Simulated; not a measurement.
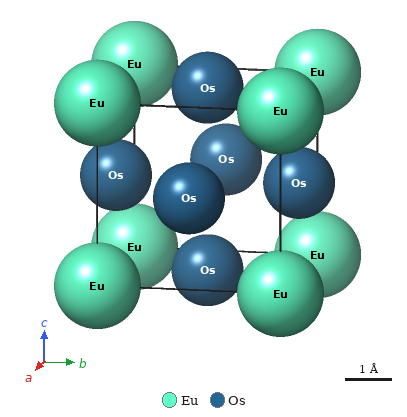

The image is a spheres-only drawing of a crystal, viewed slightly off an axis. The lines enclose the conventional unit cell; boundary atoms appear with their images.

EuOs3, Cu₃Au (L1₂) type, space group Pm-3m (No. 221), a = 4.063 Å, b = 4.063 Å, c = 4.063 Å, α = 90.00°, β = 90.00°, γ = 90.00°. Its origin is a structure type filled with these elements by a generator (whether the compound takes this form wasn't checked). Earlier steps of the study, as a rule a relaxation of our own, may have changed the cell and positions, so they can lie some per cent off the listed ones. The program was used for an electronic-structure calculation on it.

This one geometry was computed with an electronic-structure code (DFT, plane waves, PAW) at five levels of theory: PBE with spin-orbit coupling, PBEsol, LDA, PBE and r2SCAN.

Which level gives the highest pressure at this volume, and what does that say about its equilibrium volume?

Answer. Highest: PBE with spin-orbit coupling (0.8 GPa), which points to the largest equilibrium volume. Lowest, with the smallest volume: LDA (-13.1 GPa). Levels within 0.5 GPa of each other can't be told apart.

How does the band gap change with the level of theory?

Answer. All levels give a metal.

Collect the results in a table.

Answer.
| level | cutoff (eV) | k-mesh of the run's cell | gap (eV) | pressure (GPa) | absolute moment (μB/atom) |
| --- | --- | --- | --- | --- | --- |
| PBE with spin-orbit coupling | 420 | 8×8×8 | metal | 0.8 | 1.74 |
| PBEsol | 420 | 8×8×8 | metal | -8.6 | 1.76 |
| LDA | 420 | 8×8×8 | metal | -13.1 | 1.74 |
| PBE | 420 | 8×8×8 | metal | 0.0 | 1.77 |
| r2SCAN | 500 | 8×8×8 | metal | -2.5 | 1.97 |

Gaps are taken on the k-mesh, the band path or extra points of each run.

Time and hardware: 5 timed runs behind this (inputs of 4 atoms) took 14 s to 6.2 min of wall time each (median 65 s), on 2 threads of Arm Neoverse N1. Among them: PBEsol single point, 14 s; LDA single point, 16 s; r2SCAN single point, 94 s; PBE single point with spin-orbit coupling, 6.2 min. Launch command: `dft run input.yaml --threads 2 --pin off --max-ram 2662MiB --backend cpu --events-out ev --progress --plain --runs-dir out`. The times give a sense of scale, and aren't a controlled comparison. The hosts were shared, so the times are rough. The program was a development build.
